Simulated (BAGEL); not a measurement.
**CH4MgO (SMILES C[O][MgH]) at HF/3-21G (density fitting with qzvpp-jkfit)**

Aim: the vertical singlet–triplet gap of CH4MgO at HF/3-21G (density fitting with qzvpp-jkfit), from 2 runs. 

The calculation is run with BAGEL 1.2.2.

27 further runs of the same task are left out: 1 that didn't finish, 26 set aside as unsound or not needed.

**1. The molecule**

CH4MgO has 7 atoms, charge 0, and is taken as a singlet. SMILES: `C[O][MgH]`. The coordinates come from a PBE0-D4/def2-TZVP relaxation.

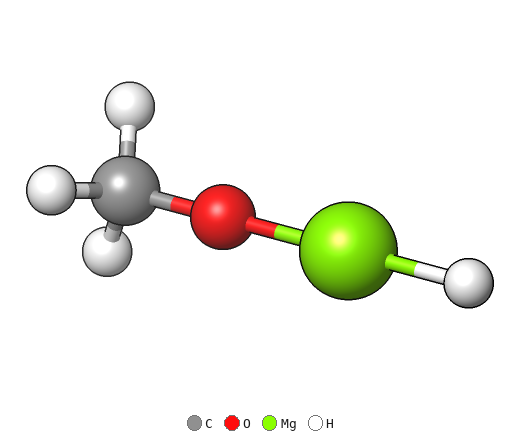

The structure, seen from a chosen angle (carbon grey, oxygen red, magnesium green, hydrogen white).

**2. The energy at HF/3-21G (density fitting with qzvpp-jkfit)**

job.json

```json
{ "bagel" : [

{
  "title" : "molecule",
  "basis" : "3-21g",
  "df_basis" : "qzvpp-jkfit",
  "angstrom" : "true",
  "geometry" : [
    { "atom" : "C", "xyz" : [   -0.635000,    0.951300,   -0.089400 ] },
    { "atom" : "O", "xyz" : [    0.128300,   -0.189100,    0.009300 ] },
    { "atom" : "Mg", "xyz" : [    1.107300,   -1.649800,    0.135000 ] },
    { "atom" : "H", "xyz" : [   -0.913300,    1.167900,   -1.131200 ] },
    { "atom" : "H", "xyz" : [   -0.101600,    1.834300,    0.291900 ] },
    { "atom" : "H", "xyz" : [   -1.570400,    0.867800,    0.483200 ] },
    { "atom" : "H", "xyz" : [    2.046100,   -3.050400,    0.255500 ] }
  ]
},
{ "title" : "hf" },
{ "title" : "print", "file" : "orbitals.molden", "orbitals" : "true" }

]}
```

On the command line:

```bash
BAGEL_NUM_THREADS=1 BAGEL job.json > job.out
```

Log:

```text
* using 1 threads per process

  ===============================================================
  ===============================================================

  *** Geometry ***

  { "atom" : "C", "xyz" : [     -1.199976,      1.797696,     -0.168942 ] },
  { "atom" : "O", "xyz" : [      0.242452,     -0.357347,      0.017574 ] },
  { "atom" : "Mg", "xyz" : [      2.092494,     -3.117670,      0.255113 ] },
  { "atom" : "H", "xyz" : [     -1.725887,      2.207011,     -2.137658 ] },
  { "atom" : "H", "xyz" : [     -0.191996,      3.466325,      0.551611 ] },
  { "atom" : "H", "xyz" : [     -2.967626,      1.639904,      0.913116 ] },
  { "atom" : "H", "xyz" : [      3.866569,     -5.764421,      0.482825 ] },

  Number of auxiliary basis functions:      336

  Since a DF basis is specified, we compute 2- and 3-index integrals:
    o Being stored without compression. Storage requirement is 0.004 GB

  Number of basis functions:       39
  Number of electrons      :       30

    * METHOD: MOLECULE                             0.07

  *** RHF ***

  === Nuclear Repulsion ===
    86.2505543139

      * DIIS with orbital gradients will be used.

  === RHF iteration (3-21g) ===
      0       -312.76890872          0.03355438           0.01
      1       -312.84820786          0.02364622           0.01
      2       -312.90186084          0.00195962           0.01
      3       -312.90260882          0.00029223           0.01
      4       -312.90262494          0.00007803           0.01
      5       -312.90262623          0.00001691           0.01
      6       -312.90262633          0.00000355           0.01
      7       -312.90262633          0.00000045           0.01
      8       -312.90262633          0.00000012           0.01
      9       -312.90262633          0.00000005           0.01
     10       -312.90262633          0.00000001           0.01
    * SCF iteration converged.

    * Permanent dipole moment:
           (    0.125474,    -0.187784,     0.016357) a.u.

    * METHOD: HF                                   0.18

    * METHOD: PRINT                                0.00

  ===============================================================
```

Run time: 0.38 s. Hardware: 1 thread of Arm Neoverse V1, shared host.

**3. The triplet at the same level**

job.json

```json
{ "bagel": [

{
  "title": "molecule",
  "basis": "3-21g",
  "df_basis": "qzvpp-jkfit",
  "angstrom": true,
  "geometry": [
    { "atom": "C", "xyz": [   -0.635000,    0.951300,   -0.089400 ] },
    { "atom": "O", "xyz": [    0.128300,   -0.189100,    0.009300 ] },
    { "atom": "Mg", "xyz": [    1.107300,   -1.649800,    0.135000 ] },
    { "atom": "H", "xyz": [   -0.913300,    1.167900,   -1.131200 ] },
    { "atom": "H", "xyz": [   -0.101600,    1.834300,    0.291900 ] },
    { "atom": "H", "xyz": [   -1.570400,    0.867800,    0.483200 ] },
    { "atom": "H", "xyz": [    2.046100,   -3.050400,    0.255500 ] }
  ]
},
{
  "title": "uhf",
  "nopen": 2
},
{
  "title": "print",
  "file": "orbitals.molden",
  "orbitals": true
}

]}
```

On the command line:

```bash
BAGEL_NUM_THREADS=1 BAGEL job.json > job.out
```

Log:

```text
* using 1 threads per process

  ===============================================================
  ===============================================================

  *** Geometry ***

  { "atom" : "C", "xyz" : [     -1.199976,      1.797696,     -0.168942 ] },
  { "atom" : "O", "xyz" : [      0.242452,     -0.357347,      0.017574 ] },
  { "atom" : "Mg", "xyz" : [      2.092494,     -3.117670,      0.255113 ] },
  { "atom" : "H", "xyz" : [     -1.725887,      2.207011,     -2.137658 ] },
  { "atom" : "H", "xyz" : [     -0.191996,      3.466325,      0.551611 ] },
  { "atom" : "H", "xyz" : [     -2.967626,      1.639904,      0.913116 ] },
  { "atom" : "H", "xyz" : [      3.866569,     -5.764421,      0.482825 ] },

  Number of auxiliary basis functions:      336

  Since a DF basis is specified, we compute 2- and 3-index integrals:
    o Being stored without compression. Storage requirement is 0.004 GB

  Number of basis functions:       39
  Number of electrons      :       30

    * METHOD: MOLECULE                             0.07

  *** Open-shell HF ***

  === Nuclear Repulsion ===
    86.2505543139

      * DIIS with orbital gradients will be used.

  === UHF iteration (3-21g) ===
      0       -312.52896841          0.06630742           0.02
      1       -312.61237902          0.06190789           0.02
      2       -312.66185396          0.04508419           0.02
      3       -312.71459378          0.00233456           0.02
      4       -312.71563286          0.00086689           0.02
      5       -312.71579230          0.00028429           0.02
      6       -312.71583670          0.00007649           0.02
      7       -312.71584278          0.00001700           0.02
      8       -312.71584341          0.00001058           0.02
      9       -312.71584380          0.00000475           0.02
     10       -312.71584384          0.00000197           0.02
     11       -312.71584385          0.00000121           0.02
     12       -312.71584385          0.00000067           0.02
     13       -312.71584385          0.00000045           0.02
     14       -312.71584385          0.00000024           0.02
     15       -312.71584385          0.00000014           0.02
     16       -312.71584385          0.00000005           0.02
     17       -312.71584385          0.00000002           0.02
     18       -312.71584385          0.00000001           0.02
    * SCF iteration converged.

    * S^2 (UHF) is 2.0102

    * Permanent dipole moment:
           (   -0.805616,     1.200813,    -0.102979) a.u.

    * METHOD: UHF                                  0.49

    * METHOD: PRINT                                0.00

  ===============================================================
```

Run time: 0.7 s. Hardware: 1 thread of Arm Neoverse V1, shared host.

**4. What came out**

At HF/3-21G (density fitting with qzvpp-jkfit):

| quantity | value |
| --- | --- |
| singlet: total energy | -312.90263 Eh |
| singlet: dipole moment | 0.58 D |
| singlet: HOMO energy | -10.28 eV |
| singlet: LUMO energy | 2.07 eV |
| singlet: HOMO–LUMO gap | 12.35 eV |
| triplet: total energy | -312.71584 Eh |
| triplet: dipole moment | 3.68 D |
| triplet: ⟨S²⟩ | 2.010 |
| vertical energy of the triplet above the singlet | 5.083 eV |

In words: At this shape the triplet lies 5.08 eV (490 kJ/mol) above the singlet.
